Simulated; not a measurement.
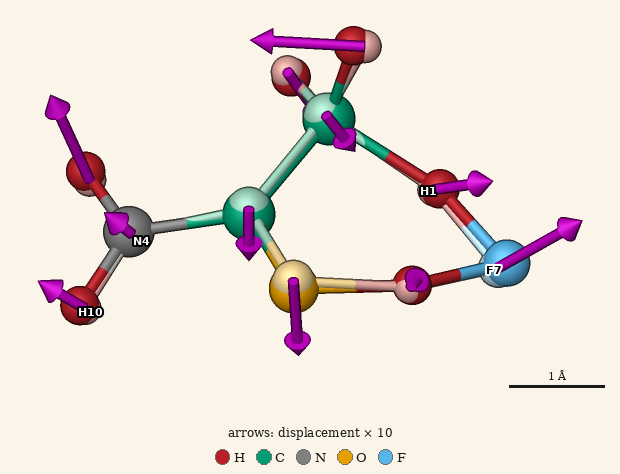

A constrained relaxation of C2H6FNO. The starting structure is drawn faded, the final one solid; purple arrows show the displacements, magnified 10 times. The two geometries are superimposed by the best rigid fit.

Style: ball-and-stick. Shown at a tilt.

The reaction that was planned forms O5–H6, H1–F7 and breaks H1–C2, H6–F7 (atoms numbered from 1 in input order).

Method: RKS PBE0-D4/def2-SVP. Settings: held fixed: the distance between atoms 5 (O) and 6 (H), the distance between atoms 1 (H) and 7 (F), the distance between atoms 1 (H) and 2 (C), the distance between atoms 6 (H) and 7 (F), counting from 1; force threshold 0.08 eV/Å; at most 120 steps.

### What happened in the run?

An H atom moves most after the best rigid fit: 0.13 Å. Largest moves by element: H 0.13 Å, F 0.13 Å, O 0.11 Å, C 0.07 Å, N 0.05 Å. Some distances before and after: C–C 1.429 → 1.457 Å, C–H 1.083 → 1.101 Å, C–O 1.280 → 1.271 Å, C–N 1.342 → 1.336 Å. Bond angles that change, for instance: C–C–H 114.2° → 109.8°, H–C–H 95.1° → 98.7°, H–C–H 121.5° → 123.6°. The optimiser took 6 steps. The run took about 29 core-seconds on a shared host.
